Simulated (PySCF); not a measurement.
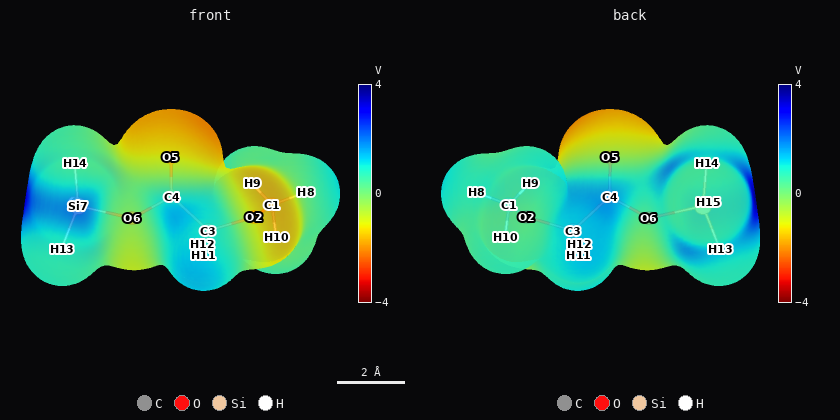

C3H8O3Si (SMILES COCC(=O)O[SiH3]). The electrostatic potential painted on the density surface at 0.004 e/bohr³, seen from the front and from behind; the colour scale runs from red (negative) to blue (positive).

Geometry: GFN2-xTB, MD frame at 250 fs, 400 K.

These are results of PBE0/pcSseg-1, SCF density, gas phase, non-relativistic (PySCF), not measurements.

```tsv
atom	x (Å)	y (Å)	z (Å)
C	-3.0976	-0.5036	0.0423
O	-2.4438	0.6748	-0.1324
C	-1.0749	0.5992	-0.5506
C	0.0318	0.4264	0.4543
O	0.0747	0.4497	1.6494
O	1.2040	0.3409	-0.2157
Si	2.7803	-0.2381	0.0562
H	-4.0742	-0.3011	0.4533
H	-2.5417	-1.1884	0.5846
H	-3.2862	-1.0055	-1.0229
H	-0.8349	1.4146	-1.1651
H	-0.9821	-0.3272	-1.1275
H	3.3198	0.3328	-1.1440
H	2.9506	0.1681	1.4506
H	2.7781	-1.7122	-0.0690
```

Where is the surface potential most negative and most positive?

The most negative region (about −2.0 V, or −46 kcal/mol for a unit charge) lies over O5, the most positive (about +3.4 V, or +78 kcal/mol for a unit charge) over Si7. O5 is a likely acceptor of a hydrogen bond.

The PBE0/pcSseg-1 NMR shielding run behind this (15 atoms in its input) took 65 s (wall time) on one thread (processor not recorded).
